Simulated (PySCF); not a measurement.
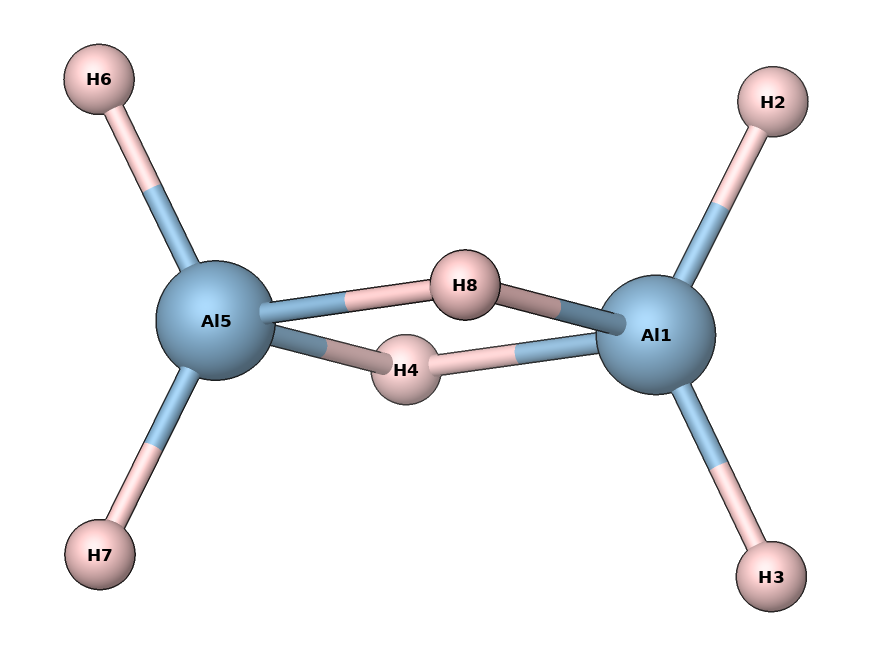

Computed geometry: PBE0-D3(BJ)/def2-SVP optimisation. No frequency run is at hand to confirm it as a minimum. Properties computed with B3LYP/pcJ-1 indirect spin-spin coupling, non-relativistic, gas phase (PySCF 2.14.0). Isotopes: 27Al, 1H.

Give the spin–spin coupling constants of these pairs, with the number of bonds between them: Al1/H3, Al1/H8, H4/Al5, Al5/H8, H2/H4, H2/H8, H2/H3, H3/H4, H4/H7, Al1/H7.

| pair | bonds apart | J (Hz) |
| --- | --- | --- |
| Al1, H3 | 1 | 374.1 |
| Al1, H8 | 1 | 74.9 |
| H4, Al5 | 1 | 74.8 |
| Al5, H8 | 1 | 74.7 |
| H2, H4 | 2 | 2.0 |
| H2, H8 | 2 | 2.0 |
| H2, H3 | 2 | 33.4 |
| H3, H4 | 2 | 2.0 |
| H4, H7 | 2 | 2.0 |
| Al1, H7 | 3 | 11.2 |

The B3LYP/pcJ-1 indirect spin-spin coupling run behind this (8 atoms in its input) took 10 s on one thread (processor not recorded).
